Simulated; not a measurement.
**Alloy of GeC and SnC (28 of 32 Ge sites exchanged), 64 atoms**

How does this alloy cell relax, and what gap do PBEsol give?

Method: density functional theory, PAW datasets, plane waves.

## (1) The system as built

64 atoms (28 Sn, 4 Ge, 32 C); a = 9.955 Å, b = 9.955 Å, c = 9.955 Å, α = 90.00°, β = 90.00°, γ = 90.00°. All atoms were shaken off their sites by about 0.02 Å along each axis.

Plan of the steps: (2) PBEsol cell relaxation at the single k point (¼, ¼, ¼), on 1 × NVIDIA GB300 Max-Q with 8 threads of Arm Neoverse-V2.

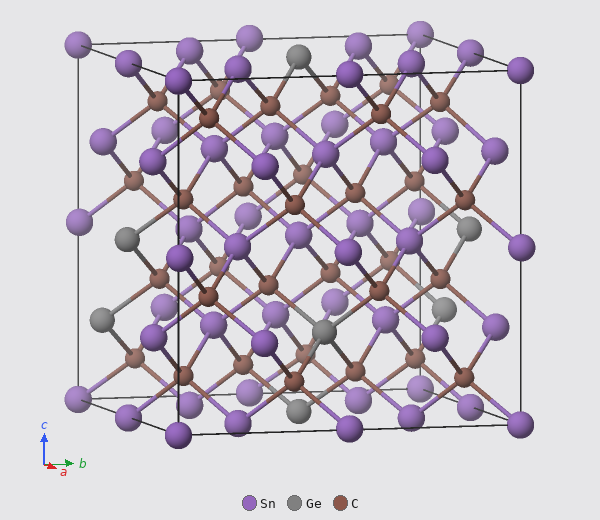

The starting cell, seen slightly off an axis (tin purple, germanium grey, carbon brown). Atoms on faces are repeated.

## (2) Relaxing cell and atoms with PBEsol

Contents of in.yaml:

```yaml
crystal:
  lattice:
    - [9.955379, 0.000000, 0.000000]
    - [0.000000, 9.955379, 0.000000]
    - [0.000000, 0.000000, 9.955379]
  atoms:
    - { symbol: Sn, position: [0.996186, 0.000867, 0.998739] }
    - { symbol: Sn, position: [0.002754, 0.002693, 0.499307] }
    - { symbol: Sn, position: [0.000288, 0.500268, 0.002824] }
    - { symbol: Sn, position: [0.998135, 0.497025, 0.500995] }
    - { symbol: Sn, position: [0.501748, 0.999743, 0.997761] }
    - { symbol: Sn, position: [0.501488, 0.497281, 0.498493] }
    - { symbol: Sn, position: [0.251951, 0.251603, 0.000630] }
    - { symbol: Sn, position: [0.253104, 0.249256, 0.498455] }
    - { symbol: Sn, position: [0.245585, 0.746997, 0.998902] }
    - { symbol: Sn, position: [0.249121, 0.750428, 0.498940] }
    - { symbol: Sn, position: [0.748738, 0.247628, 0.999933] }
    - { symbol: Sn, position: [0.752458, 0.245087, 0.499342] }
    - { symbol: Sn, position: [0.750353, 0.753898, 0.000503] }
    - { symbol: Sn, position: [0.747973, 0.749265, 0.500207] }
    - { symbol: Sn, position: [0.250906, 0.999286, 0.751888] }
    - { symbol: Sn, position: [0.251013, 0.503323, 0.248774] }
    - { symbol: Sn, position: [0.248809, 0.501295, 0.752057] }
    - { symbol: Sn, position: [0.748421, 0.001226, 0.249350] }
    - { symbol: Sn, position: [0.750304, 0.998119, 0.746481] }
    - { symbol: Sn, position: [0.751281, 0.503304, 0.752400] }
    - { symbol: Sn, position: [0.998595, 0.251982, 0.251259] }
    - { symbol: Sn, position: [0.000108, 0.253223, 0.750853] }
    - { symbol: Sn, position: [0.999926, 0.750204, 0.251381] }
    - { symbol: Sn, position: [0.003259, 0.748865, 0.753476] }
    - { symbol: Sn, position: [0.499012, 0.249321, 0.252097] }
    - { symbol: Sn, position: [0.502154, 0.250691, 0.750368] }
    - { symbol: Sn, position: [0.502015, 0.751249, 0.252418] }
    - { symbol: Sn, position: [0.501793, 0.745333, 0.754880] }
    - { symbol: Ge, position: [0.499127, 0.996923, 0.500962] }
    - { symbol: Ge, position: [0.494547, 0.499768, 0.000620] }
    - { symbol: Ge, position: [0.247657, 0.997498, 0.247936] }
    - { symbol: Ge, position: [0.750949, 0.499642, 0.250476] }
    - { symbol: C, position: [0.123798, 0.129390, 0.123792] }
    - { symbol: C, position: [0.126429, 0.125597, 0.625160] }
    - { symbol: C, position: [0.126683, 0.627453, 0.120454] }
    - { symbol: C, position: [0.121163, 0.621768, 0.627173] }
    - { symbol: C, position: [0.625240, 0.124410, 0.125210] }
    - { symbol: C, position: [0.628083, 0.122900, 0.623934] }
    - { symbol: C, position: [0.623010, 0.627662, 0.122591] }
    - { symbol: C, position: [0.626804, 0.626093, 0.626674] }
    - { symbol: C, position: [0.375482, 0.372076, 0.123860] }
    - { symbol: C, position: [0.373937, 0.373143, 0.626560] }
    - { symbol: C, position: [0.373175, 0.875700, 0.126091] }
    - { symbol: C, position: [0.373033, 0.873987, 0.626389] }
    - { symbol: C, position: [0.875905, 0.374796, 0.127416] }
    - { symbol: C, position: [0.876584, 0.376203, 0.625692] }
    - { symbol: C, position: [0.875414, 0.871919, 0.123609] }
    - { symbol: C, position: [0.875736, 0.874496, 0.624318] }
    - { symbol: C, position: [0.378068, 0.126875, 0.374362] }
    - { symbol: C, position: [0.373519, 0.122193, 0.874848] }
    - { symbol: C, position: [0.378785, 0.626350, 0.375568] }
    - { symbol: C, position: [0.377768, 0.626010, 0.875712] }
    - { symbol: C, position: [0.873706, 0.124359, 0.373897] }
    - { symbol: C, position: [0.876189, 0.125881, 0.877967] }
    - { symbol: C, position: [0.875690, 0.623434, 0.375539] }
    - { symbol: C, position: [0.876682, 0.628360, 0.874801] }
    - { symbol: C, position: [0.122885, 0.375984, 0.374806] }
    - { symbol: C, position: [0.124273, 0.377596, 0.872475] }
    - { symbol: C, position: [0.125399, 0.874892, 0.376926] }
    - { symbol: C, position: [0.124123, 0.873565, 0.873385] }
    - { symbol: C, position: [0.625957, 0.372721, 0.373965] }
    - { symbol: C, position: [0.627391, 0.377543, 0.879440] }
    - { symbol: C, position: [0.624477, 0.875632, 0.376325] }
    - { symbol: C, position: [0.624147, 0.874989, 0.875773] }
  symmetry: { detect: false }
kpoints:
  mp_grid: { grid: [1, 1, 1], shift: [0.25, 0.25, 0.25] }
hamiltonian:
  xc: pbesol
scf:
  occupations: { method: fermi_dirac, width: 0.01 }
relax:
  f_tol: 0.03
  max_steps: 80
  escape_saddle: false
  adjacent_minimum: "off"
  cell: { fix: [shape] }
output:
  forces: true
  eigenvalues: true
  populations: true
```

Command:

```bash
$ dft run in.yaml --threads 8 --pin off --max-ram 118750MiB --runs-dir r --events-out ev --progress --plain --backend cuda --devices 0,
```

The log of this run was not kept. Its report gave:

```csv
item,value
plane waves,19309
k points,1
bands,352
electrons,576
SCF iterations of the last step,8
free energy (eV),-191453.9027
E at zero smearing (eV),-191453.9027
Fermi energy (eV),11.806
largest force (eV/Å),0.027 on atom 31
pressure (GPa),0.01
```

It took 7.4 s on 1 × NVIDIA GB300 Max-Q with 8 threads of Arm Neoverse-V2, shared host; peak host memory 1.9 GiB.

Recorded steps of the relaxation (solves on a freshly chosen basis count as rows, and their energies jump a little):

```csv
accepted step,energy change (eV),largest force component (eV/Å),SCF cycles,pressure (GPa)
1,0.000,2.490,8,1.10
2,-2.224,0.770,6,-0.98
3,-2.520,0.063,6,-0.10
4,-2.525,0.022,6,0.01
5,-2.522,0.022,8,0.01
```

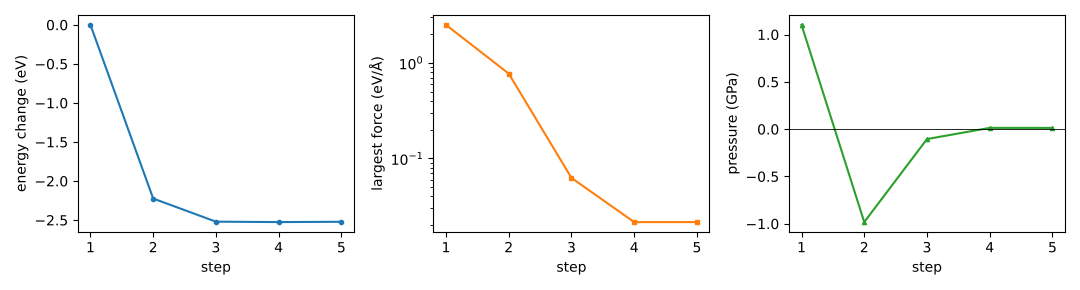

Energy, largest force component and pressure along the relaxation.

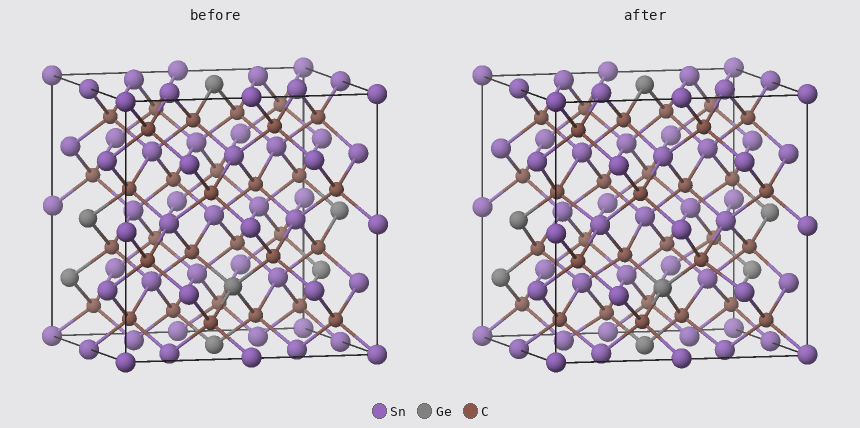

Before and after, at one scale.

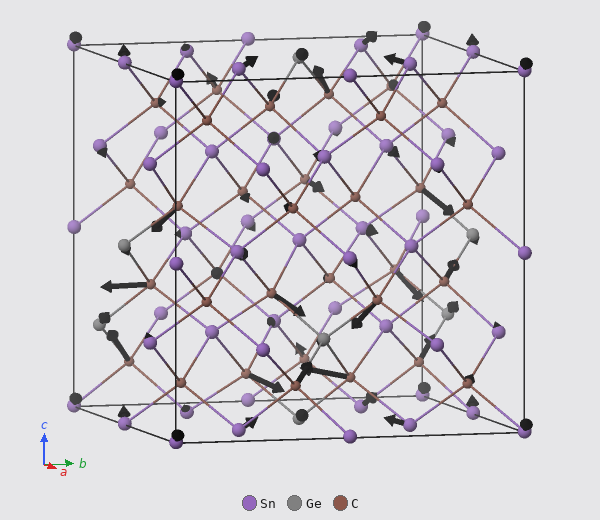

The relaxed cell; black arrows show the larger shifts of the atoms, drawn 9 times longer.

|  | before | after | change |
| --- | --- | --- | --- |
| a (Å) | 9.955 | 9.952 | -0.03 % |
| b (Å) | 9.955 | 9.952 | -0.03 % |
| c (Å) | 9.955 | 9.952 | -0.03 % |
| volume (Å³/atom) | 15.417 | 15.402 | -0.09 % |

Bonds in the relaxed cell, counted within a distance cut:

```csv
pair,count,mean (Å),spread (Å),least,most
C–Ge,16,2.029,0.015,2.012,2.055
C–Sn,112,2.174,0.019,2.147,2.233
```

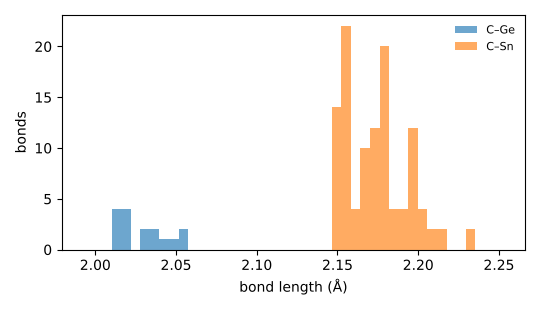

Spread of the bond lengths.

At the single k point (¼, ¼, ¼) the filled levels end at 10.800 eV and the empty ones begin at 12.811 eV, a spacing of 2.01 eV.

## (3) Results

```
             level         time  top filled to lowest empty (eV)
PBEsol, relaxation  7.4 s (GPU)                             2.01
```

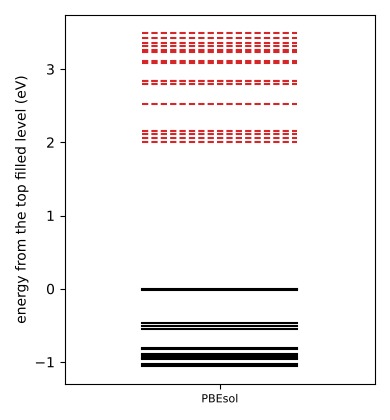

Levels near the gap by PBEsol: filled black, empty red and dashed.

| quantity | value |
| --- | --- |
| relaxation | 5 recorded steps, 2.52 eV gained |
| largest shift | 0.20 Å (C33) |
| relaxed cell | a = 9.952 Å, b = 9.952 Å, c = 9.952 Å, α = 90.00°, β = 90.00°, γ = 90.00° |
| mean bonds | C–Ge 2.029, C–Sn 2.174 Å |

**In words.** The relaxation lowers the energy by 2.52 eV; the largest shift is 0.20 Å (C33), while the volume changes by -0.1 %. The mean lengths of the listed bonds run from C–Ge 2.03 Å to C–Sn 2.17 Å. Spin–orbit coupling is left out, which matters for the band edges of the heavier elements here. With one k point the spacing samples only the states that fold onto it, so it can exceed the gap over the zone.
